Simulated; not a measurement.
# TaZnSbS2: a trial structure relaxed, part 2 of 3

The task: take a trial cell of TaZnSbS2 to zero force and stress.

DFT PBE, scalar-relativistic, plane waves, PAW. The steps go on from the part before.

## Step 5: Full relaxation

The end of the coarse run is made exact in the group found at a tolerance of 0.06 Å and reduced to its primitive cell.

input.yaml reads:

```yaml
crystal:
  lattice:
    - [4.5410515248, 0.0, 0.0]
    - [0.0, 4.5410515248, 0.0]
    - [0.0, 0.0, 5.2198260462]
  atoms:
    - { symbol: Ta, position: [0.5, 0.5, 0.5], spin: 1.43 }
    - { symbol: Zn, position: [0.0, 0.0, 0.0] }
    - { symbol: Sb, position: [0.0, 0.0, 0.5] }
    - { symbol: S, position: [0.5, 0.0, 0.0] }
    - { symbol: S, position: [0.0, 0.5, 0.0] }
basis:
  ecutwfc: 420
kpoints:
  mp_grid: { grid: [8, 8, 8] }
hamiltonian:
  xc: pbe
scf:
  occupations: { method: gaussian, width: 0.1 }
output:
  forces: true
  stress: true
  eigenvalues: true
  populations: true
magnetization:
  spin_polarized: true
relax:
  adjacent_minimum: "off"
  f_tol: 0.01
  max_steps: 80
  cell: { stress_tol: 0.05 }
```

Started as:

```
> dft run input.yaml --threads 1 --pin off --max-ram 2048MiB --backend cpu --events-out ev --progress --plain --runs-dir out
```

Output:

```text
Warning: RAYON_NUM_THREADS=1 ignored (pool sized by the plan → 1); use --threads N
Engine: dft, x86_64-unknown-linux-gnu
Pseudopotentials: kind: paw
Pseudopotential: Ta, paw, valence charge 13, recommended cutoff 420 eV (normal), Ta.paw
Pseudopotential: Zn, paw, valence charge 12, recommended cutoff 420 eV (normal), Zn.paw
Pseudopotential: Sb, paw, valence charge 15, recommended cutoff 420 eV (normal), Sb.paw
Pseudopotential: S, paw, valence charge 6, recommended cutoff 420 eV (normal), S.paw
Functional definition: PBE
  parameter kappa = 0.804
  parameter beta = 0.06672455060314922
  exchange = pbe_x(kappa = kappa, mu = beta*pi^2/3)
  correlation = pbe_c(beta = beta)
Crystal: 5 atoms, lattice volume = 107.639 Å³
Basis set: ecut = 420 eV, 2129 PW (Γ), exchange–correlation on 64×64×72 points (8 copies of the dense FFT grid, shifted against one another)
Bands: 33, of which v1, the nominal top of the filled ones, is band 26 counted from 1 (25 counted from 0)
Symmetry: 16 space group operations
Space group: P4/mmm (ITA 123), of the structure as read, at distance tolerance 4.8e-5 Å
Magnetic group: BNS 123.339 (UNI 999), of the structure as read, at distance tolerance 4.8e-5 Å
k-points: 75 of 512
Non-local potential: Ta, projectors of the file, l = 0: 3, l = 1: 2, l = 2: 2, l = 3: 1
Non-local potential: Zn, projectors of the file, l = 0: 2, l = 1: 2, l = 2: 3, l = 3: 1
Non-local potential: Sb, projectors of the file, l = 0: 2, l = 1: 2, l = 2: 2, l = 3: 2
Non-local potential: S, projectors of the file, l = 0: 2, l = 1: 2, l = 2: 2
PAW form: soft (Blöchl's): semilocal exchange-correlation on the pseudo side does not see the compensation charge
PAW one-centre angular grid: Ta, 590 points (default); XC on 64 Gauss nodes
PAW one-centre angular grid: Zn, 590 points (default); XC on 64 Gauss nodes
PAW one-centre angular grid: Sb, 590 points (default); XC on 64 Gauss nodes
PAW one-centre angular grid: S, 110 points (default); XC on 64 Gauss nodes
Initial density: superposition of atomic densities (chi_scale 0.1, normalization cell, long waves kept (reshape's long-wave potential 0.02 eV rms))
Starting moments: Σ|m| = 1.43 μB on 1 of 5 sites
Initial wavefunctions: pseudopotential atomic-orbital guess
Functional: x = pbe(κ = 0.804, μ = 0.2195149727645171), c = pbe(β = 0.06672455060314922)
iter 1 solved again at ethr=3.01e-3 eV; its pass at ethr=3.10e-3 eV (dr2=1.56e0 eV) is discarded
SCF iter   1: F=—  HF=-21535.374957 eV  |F-HF|=—  |Δ(HF+E_count)|=         —  Δρ=1.42e-2 (↑1.42e-2 ↓1.25e-2)  dr2=1.56e0  dr2_m=1.02e-2  M=1.334 μB ∫|m|=1.656 μB  β_m=0.30  ethr=3.01e-3  ⟨swp⟩=1.0  Hψ=28718  notcnv=0
Mixer restart at iter 1: flushing history
preconditioner: auto → Kerker (q_TF=auto, 2.417 Å⁻¹)  [metal: Δε(μ)=0.003 eV  Ē_g=7.266 eV  σ=0.100 eV  W_gap=0.02  n_scr=28 (ndim 8)  ℏωp=20.9 eV  f_vac=0.000  D(μ)=5.57/eV (n_scr^D=48)]
spin=Collinear: Kerker preconditioning applied to the charge; magnetization (m = ρ↑ − ρ↓) channel mixes plain (no charge-response kernel on spin).
SCF iter   2: F=—  HF=-21535.298289 eV  |F-HF|=—  |Δ(HF+E_count)|=   7.67e-2  Δρ=9.85e-3 (↑9.85e-3 ↓8.99e-3)  dr2=7.07e-1  dr2_m=6.49e-3  M=1.336 μB ∫|m|=1.712 μB  β_m=0.60  ethr=3.00e-3  ⟨swp⟩=1.2  Hψ=4982  notcnv=0
SCF iter   3: F=—  HF=-21535.211228 eV  |F-HF|=—  |Δ(HF+E_count)|=   8.71e-2  Δρ=3.96e-3 (↑3.04e-3 ↓3.96e-3)  dr2=6.64e-2  dr2_m=1.94e-3  M=1.280 μB ∫|m|=1.874 μB  β_m=0.63  ethr=1.36e-3  ⟨swp⟩=2.1  Hψ=6893  notcnv=0  defer=128
SCF iter   4: F=—  HF=-21535.220254 eV  |F-HF|=—  |Δ(HF+E_count)|=         —  Δρ=3.22e-3 (↑2.62e-3 ↓3.22e-3)  dr2=2.24e-2  dr2_m=2.47e-3  M=1.241 μB ∫|m|=1.995 μB  β_m=0.63  ethr=1.28e-4  ⟨swp⟩=2.0  Hψ=7926  notcnv=0  defer=151
Mixer restart at iter 4: flushing history
SCF iter   5: F=—  HF=-21535.223457 eV  |F-HF|=—  |Δ(HF+E_count)|=         —  Δρ=2.23e-3 (↑2.23e-3 ↓2.14e-3)  dr2=1.28e-2  dr2_m=1.55e-3  M=1.260 μB ∫|m|=2.065 μB  β_m=0.63  ethr=4.32e-5  ⟨swp⟩=2.0  Hψ=8558  notcnv=0  defer=127
Mixer restart at iter 5: flushing history
SCF iter   6: F=—  HF=-21535.224709 eV  |F-HF|=—  |Δ(HF+E_count)|=   1.25e-3  Δρ=2.09e-3 (↑1.97e-3 ↓2.09e-3)  dr2=8.64e-3  dr2_m=6.74e-4  M=1.249 μB ∫|m|=2.099 μB  β_m=0.51  ethr=2.46e-5  ⟨swp⟩=2.0  Hψ=7804  notcnv=0  defer=153
SCF iter   7: F=—  HF=-21535.221683 eV  |F-HF|=—  |Δ(HF+E_count)|=   3.03e-3  Δρ=9.93e-4 (↑9.93e-4 ↓8.99e-4)  dr2=1.33e-3  dr2_m=6.42e-4  M=1.262 μB ∫|m|=2.116 μB  β_m=0.50  ethr=1.66e-5  ⟨swp⟩=2.0  Hψ=7881  notcnv=0  defer=145
SCF iter   8: F=—  HF=-21535.223186 eV  |F-HF|=—  |Δ(HF+E_count)|=   1.50e-3  Δρ=5.52e-4 (↑5.52e-4 ↓3.53e-4)  dr2=3.28e-4  dr2_m=1.58e-4  M=1.276 μB ∫|m|=2.166 μB  β_m=0.88  ethr=2.55e-6  ⟨swp⟩=2.0  Hψ=8727  notcnv=0  defer=155
SCF iter   9: F=—  HF=-21535.223420 eV  |F-HF|=—  |Δ(HF+E_count)|=   2.35e-4  Δρ=1.88e-4 (↑1.88e-4 ↓1.03e-4)  dr2=1.26e-4  dr2_m=9.68e-6  M=1.282 μB ∫|m|=2.194 μB  β_m=0.78  ethr=6.31e-7  ⟨swp⟩=2.1  Hψ=8970  notcnv=0  defer=158
SCF iter  10: F=—  HF=-21535.223510 eV  |F-HF|=—  |Δ(HF+E_count)|=   9.01e-5  Δρ=1.05e-4 (↑1.05e-4 ↓4.31e-5)  dr2=3.50e-5  dr2_m=3.27e-6  M=1.280 μB ∫|m|=2.196 μB  β_m=0.89  ethr=2.42e-7  ⟨swp⟩=2.3  Hψ=7371  notcnv=0  defer=158
SCF iter  11: F=—  HF=-21535.223525 eV  |F-HF|=—  |Δ(HF+E_count)|=   1.47e-5  Δρ=1.41e-5 (↑1.41e-5 ↓1.19e-5)  dr2=4.18e-7  dr2_m=5.18e-8  M=1.280 μB ∫|m|=2.195 μB  β_m=0.94  ethr=6.73e-8  ⟨swp⟩=2.0  Hψ=7485  notcnv=0  defer=158
SCF iter  12: F=—  HF=-21535.223526 eV  |F-HF|=—  |Δ(HF+E_count)|=   8.24e-7  Δρ=6.16e-6 (↑6.16e-6 ↓4.92e-6)  dr2=2.77e-7  dr2_m=6.57e-9  M=1.280 μB ∫|m|=2.196 μB  β_m=0.97  ethr=8.03e-10  ⟨swp⟩=2.0  Hψ=8676  notcnv=0  defer=158
SCF iter  13: F=—  HF=-21535.223526 eV  |F-HF|=—  |Δ(HF+E_count)|=   6.92e-8  Δρ=3.26e-6 (↑3.26e-6 ↓2.33e-6)  dr2=8.28e-8  dr2_m=2.36e-9  M=1.280 μB ∫|m|=2.196 μB  β_m=0.99  ethr=5.33e-10  ⟨swp⟩=2.2  Hψ=6253  notcnv=0  defer=158
SCF iter  14: F=—  HF=-21535.223526 eV  |F-HF|=—  |Δ(HF+E_count)|=   2.48e-9  Δρ=1.22e-6 (↑1.22e-6 ↓8.79e-7)  dr2=4.55e-9  dr2_m=2.48e-10  M=1.280 μB ∫|m|=2.196 μB  β_m=0.99  ethr=1.59e-10  ⟨swp⟩=2.0  Hψ=6075  notcnv=0  defer=158
SCF iter  15: F=-21535.223526 eV  HF=-21535.223526 eV  |F-HF|=3.11e-9  |Δ(HF+E_count)|=   3.83e-9  Δρ=7.27e-7 (↑7.27e-7 ↓5.90e-7)  dr2=4.09e-9  dr2_m=3.48e-11  M=1.280 μB ∫|m|=2.196 μB  ethr=8.75e-12  ⟨swp⟩=5.7  Hψ=16870  notcnv=0
SCF 1 converged in 15 iterations: F = -21535.223526 eV  dr2 = 4.09e-9
relax step   1: F+E_penalty+E_count = -21535.22352595 eV  Δ(F+E_penalty+E_count) = +0.000e0 eV  max|allowed force component| = 2.465e-29 eV/Å  Δτ_max = 0.0000 Å  P = -0.461 GPa  Ω = 107.639 Å³  (15 SCF iters, dr2 threshold 1.00e-7 eV, accepted)
[... 17 lines left out ...]
relax step   2: F+E_penalty+E_count = -21535.22709128 eV  Δ(F+E_penalty+E_count) = -3.565e-3 eV  max|allowed force component| = 2.225e-29 eV/Å  Δτ_max = 0.0000 Å  P = +0.061 GPa  Ω = 106.722 Å³  energy of the carried Pulay correction = +2.757e-4 eV  (8 SCF iters, dr2 threshold 5.00e-7 eV, accepted)
[... 15 lines left out ...]
relax step   3: F+E_penalty+E_count = -21535.22756046 eV  Δ(F+E_penalty+E_count) = -4.692e-4 eV  max|allowed force component| = 7.716e-29 eV/Å  Δτ_max = 0.0000 Å  P = +0.126 GPa  Ω = 106.576 Å³  energy of the carried Pulay correction = +3.203e-4 eV  (8 SCF iters, dr2 threshold 1.38e-7 eV, accepted)
[... 15 lines left out ...]
relax step   4: F+E_penalty+E_count = -21535.22766062 eV  Δ(F+E_penalty+E_count) = -1.002e-4 eV  max|allowed force component| = 1.215e-29 eV/Å  Δτ_max = 0.0000 Å  P = +0.007 GPa  Ω = 106.726 Å³  energy of the carried Pulay correction = +2.750e-4 eV  (9 SCF iters, dr2 threshold 8.70e-8 eV, accepted)
[... 14 lines left out ...]
relax step   5: F+E_penalty+E_count = -21535.22737845 eV  Δ(F+E_penalty+E_count) = +2.822e-4 eV  max|allowed force component| = 7.376e-30 eV/Å  Δτ_max = 0.0000 Å  P = +0.007 GPa  Ω = 106.726 Å³  stress off target by 7.98e-3 GPa  SCF on the basis re-selected at this cell (its energy is not comparable with the rows above)  (9 SCF iters)
basis re-selected at this cell: Δ(F+E_penalty+E_count) = +2.822e-4 eV, ΔP = -0.000 GPa vs the last step (what re-selecting the basis moved, of the pressure what is left beyond the Pulay correction that the steps carried, after the strain that the cell walked since its last selection, with what the two solves' SCF thresholds leave and, on support functions, any second-order correction that the steps lacked; it is no measure of the basis error at this ecutwfc). This SCF's stress stands 7.98e-3 GPa from its target on what of the cell is left free (relax.cell.stress_tol is 5.00e-2 GPa) and its largest allowed force component is 7.38e-30 eV/Å (relax.f_tol is 1.00e-2 eV/Å): within both
SCF converged after 9 iterations
Magnetization: 1.2827 μB (26.6414 up, 25.3586 down)
Absolute magnetization: 2.1770 μB (∫|ρ↑−ρ↓|, with the PAW one-centre terms)
Spin contamination: 0.2399 ħ² per cell (⟨S²⟩ above its minimum at these occupations)
Per-site moments (μB) at R_I (Å): [(1.3221282498778864, 1.3265368977507248), (2.911290130269479e-5, 0.9380032358937032), (-0.04867069609334234, 1.0642504324990254), (-0.12413919600333666, 0.9380032358937032), (-0.12413919600333678, 0.9380032358937032)]
Free energy (F): -21535.227378 eV
Harris-Foulkes:  -21535.227378 eV  (|F-HF|=2.18e-11)
Internal energy: -21535.198028 eV  (E = F + TS)
E sigma→0 (E₀):  -21535.212703 eV
Entropy (-TS):   -0.029351 eV (-5.870 meV/atom)
Fermi energy:    9.864134 eV
--- Per-component energies (eV) ---
  E_band       = -323.730791
  E_kinetic    = 911.022323
  E_local      = -4572.848235  (includes V_loc(G=0)·N_el)
  E_nonlocal   = 1044.321892
  E_hartree    = 1911.282463
  E_xc         = -685.040136
  E_vxc        = -522.923944  (∫ρ·V_xc dr)
  E_paw        = -15995.412670  (= ΣΔE_a)
  E_vpaw       = -1005.867562  (= ΣTr[D̂ρ^β])
  E_aug_tail   = -0.000190  (compensation charges beyond the density's cutoff)
  E_ewald      = -4148.523476
  E_smearing   = -0.029351  (= −TS)
  E_closure    = 0.000000  (closes the sum)
  Σ components = -21535.227378   (vs F -21535.227378, Δ=0.00e0)
--- Forces (eV/Å), atoms counted from 1 ---
  atom   1  Ta     0.00000000     0.00000000     0.00000000
  atom   2  Zn     0.00000000    -0.00000000     0.00000000
  atom   3  Sb    -0.00000000    -0.00000000     0.00000000
  atom   4  S     -0.00000000     0.00000000     0.00000000
  atom   5  S      0.00000000     0.00000000     0.00000000
  max |Σ_I F_I| component: 1.05e-29 eV/Å
--- Stress (GPa, compression-positive) ---
        0.007977       0.000000       0.000000
        0.000000       0.007977       0.000000
        0.000000       0.000000       0.003592
  P = ⅓ Tr σ = 0.0065 GPa (0.065 kbar)
--- Band table (eV; the first three rows and the last of 150) ---
  k-point 0 ↑: bands = ["-59.7888", "-26.3782", "-26.2056", "-26.2056", "-19.0511", "-18.9786", "-18.9786", "-18.9021", "-18.8917", "-4.2774", "-2.1966", "0.1384", "2.2855", "2.2855", "2.3800", "3.0480", "3.0701", "4.6108", "4.7053", "4.7053", "8.2349", "8.2376", "8.7902", "9.0394", "9.0394", "9.4037", "9.4037", "9.4362", "9.6823", "9.9587", "9.9587", "10.6685", "12.6206"]
[... 3 lines left out ...]
--- Relaxed structure (4 steps of the walk, 4 accepted, 1 SCFs on fresh bases) ---
  F+E_penalty+E_count = -21535.22737845 eV   max|allowed force component| = 7.376e-30 eV/Å   (the final SCF, on the basis selected at the relaxed cell)
  cell:  # Å, volume = 106.7261 Å³
    - [4.547894477060379, 6.894538797918756e-35, 0.0]
    - [6.894538797918756e-35, 4.547894477060379, 0.0]
    - [0.0, 0.0, 5.160002096964972]
  atoms:
    - { symbol: Ta, position: [0.5, 0.5, 0.5] }
    - { symbol: Zn, position: [7.040978541588872e-38, -2.485051249972542e-38, 0.0] }
    - { symbol: Sb, position: [-4.473092249950577e-37, -2.485051249972543e-38, 0.5] }
    - { symbol: S, position: [0.5, -2.48505124997258e-38, 0.0] }
    - { symbol: S, position: [2.3607986874739044e-37, 0.5, 0.0] }
--- Löwdin populations: 5 sites ---
  site symbol       q [e]    m [muB]
     0     Ta     12.3750     1.7754
     1     Zn     10.6701     0.0086
     2     Sb     15.2949    -0.1432
     3      S      6.6283    -0.1978
     4      S      6.6283    -0.1978
  spilling = 0.007756 (of n_electrons = 52.000000)
```

Wall time 2.6 min (1 thread of Intel Xeon Platinum 8375C at 2.90GHz (Ice Lake), shared host); peak memory 0.74 GiB.

The steps of the relaxation:

| step | E - E(step 1) (eV/cell) | largest force component (eV/Å) | pressure (GPa) | volume (Å³) |
| --- | --- | --- | --- | --- |
| 1 | 0.0000 | 0.0000 | -0.46 | 107.64 |
| 2 | -0.0036 | 0.0000 | 0.06 | 106.72 |
| 3 | -0.0040 | 0.0000 | 0.13 | 106.58 |
| 4 | -0.0041 | 0.0000 | 0.01 | 106.73 |
| 5 | -0.0039 | 0.0000 | 0.01 | 106.73 |

Step 1 is the start. Step 5 repeats the geometry before it on a plane-wave basis chosen anew for that cell, so its energy need not be comparable with the rows above.

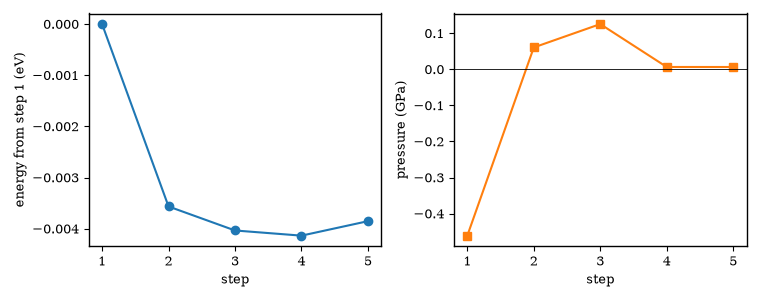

Energy and pressure along the relaxation.

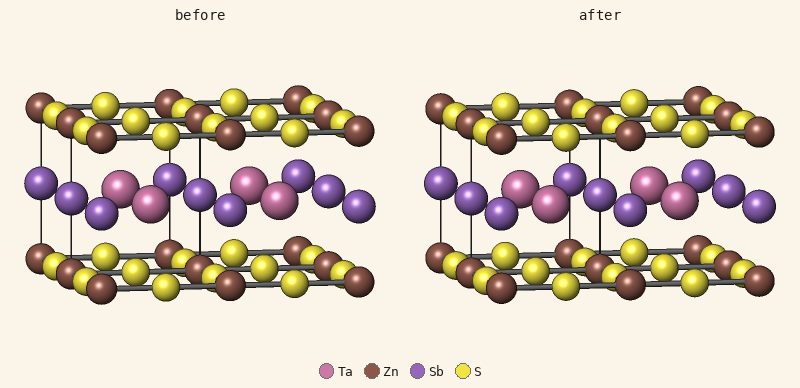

Before and after, at one scale. The change is too small to see at this scale.

|  | before | after | change |
| --- | --- | --- | --- |
| a (Å) | 4.541 | 4.548 | +0.2 % |
| b (Å) | 4.541 | 4.548 | +0.2 % |
| c (Å) | 5.220 | 5.160 | -1.1 % |
| volume (Å³/atom) | 21.53 | 21.35 | -0.8 % |
| shortest distance (Å) | 2.271 | 2.274 | +0.2 % |
| space group (0.01 Å) | P4/mmm | P4/mmm | same |

The run keeps the 16 symmetry operations of the start, so it could not have lowered the symmetry.

Per atom:

```
atom  moment in the atom's sphere (μB)  Löwdin electrons
 Ta1                              1.32             12.37
 Zn2                              0.00             10.67
 Sb3                             -0.05             15.29
  S4                             -0.12              6.63
  S5                             -0.12              6.63
```

The Löwdin counts miss 0.40 of the 52 electrons, which the atomic orbitals do not span, so they are no charges.

[end of part 2 of 3]
